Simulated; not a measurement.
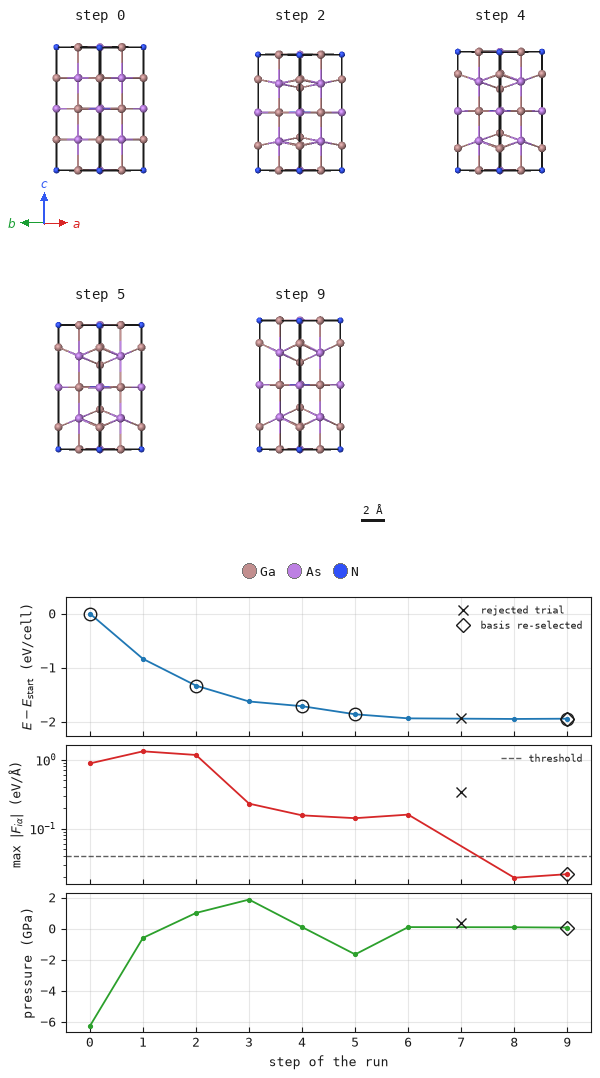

Frames of a relaxation of solid Ga4As3N (a generated structure, set up in I4/mmm) (coarse preliminary run), marked on the history of the run. Style: ball-and-stick. Shown: the conventional cell (2 times the calculation's cell), from a free direction. Lengths and directions refer to the drawn axes.

Level of theory: DFT PBE, scalar-relativistic, plane waves, PAW. Settings: plane-wave cutoff 420 eV; k-point mesh 4 × 4 × 4; occupations gaussian; smearing width 0.1 eV; no spin polarisation; cell and atoms relaxed; force threshold 0.04 eV/Å; at most 70 steps.

What happens along the run?

Answer. The largest moves relative to the cell, 0.84 Å, are those of Ga atoms. As and N stay in place. The volume changes by −9.8 %, with a = b 5.384 → 4.997 Å (−7.2 %), c 10.769 → 11.276 Å (+4.7 %). Near-neighbour distances that change, for instance: As–Ga 2.692 → 3.661 Å, Ga–N 2.692 → 1.977 Å, As–Ga 2.692 → 2.499 Å, Ga–N 2.692 → 2.499 Å. Near contacts open: As–Ga (2.69 → 3.66 Å). Bond angles that change, for instance: As–Ga–As 180.0° → 142.7°, Ga–As–Ga 180.0° → 142.7°, Ga–As–Ga 90.0° → 71.4°. The space group stays I4/mmm (No. 139). Over 7 accepted moves (9 points after the start) the energy falls by 1.945 eV per cell of the calculation. Largest force component: 0.88 eV/Å at the start, 0.022 eV/Å at the end. The pressure goes from −6.27 to 0.07 GPa. The line search rejected the trial step at point 7 of the run, counted from 0. The SCF was repeated once at an unchanged geometry on a basis and grid sized afresh for the cell, which shifted the energy by 4.9 meV per cell of the calculation at most. Cost: 60 s on 1 thread of Intel(R) Xeon(R) Platinum 8488C (Sapphire Rapids), on a shared host, peak memory 0.56 GiB. Energy changes below include the shifts from bases selected anew. From step 0 to 2: Ga atoms move most (0.37 Å), volume −12.9 %, energy −1.334 eV per cell of the calculation. From step 2 to 4: Ga atoms move most (0.28 Å), volume +3.3 %, energy −0.380 eV per cell of the calculation. From step 4 to 5: Ga atoms move most (0.08 Å), volume +2.0 %, energy −0.150 eV per cell of the calculation. From step 5 to 9: Ga atoms move most (0.04 Å), volume −1.7 %, energy −81.8 meV per cell of the calculation.

| step | E − E(0), meV/atom | largest force component, eV/Å | pressure, GPa | volume, Å³/atom | note |
| --- | --- | --- | --- | --- | --- |
| 0 | 0.00 | 0.8848 | -6.27 | 19.512 |  |
| 1 | -104.69 | 1.3259 | -0.60 | 17.431 |  |
| 2 | -166.69 | 1.1741 | 1.01 | 16.987 |  |
| 3 | -203.32 | 0.2307 | 1.87 | 17.040 |  |
| 4 | -214.24 | 0.1559 | 0.10 | 17.539 |  |
| 5 | -232.93 | 0.1419 | -1.66 | 17.896 |  |
| 6 | -242.37 | 0.1598 | 0.10 | 17.682 |  |
| 7 | -242.11 | 0.3443 | 0.34 | 17.428 | rejected |
| 8 | -243.76 | 0.0194 | 0.09 | 17.598 |  |
| 9 | -243.16 | 0.0218 | 0.07 | 17.598 | same geometry, new basis |
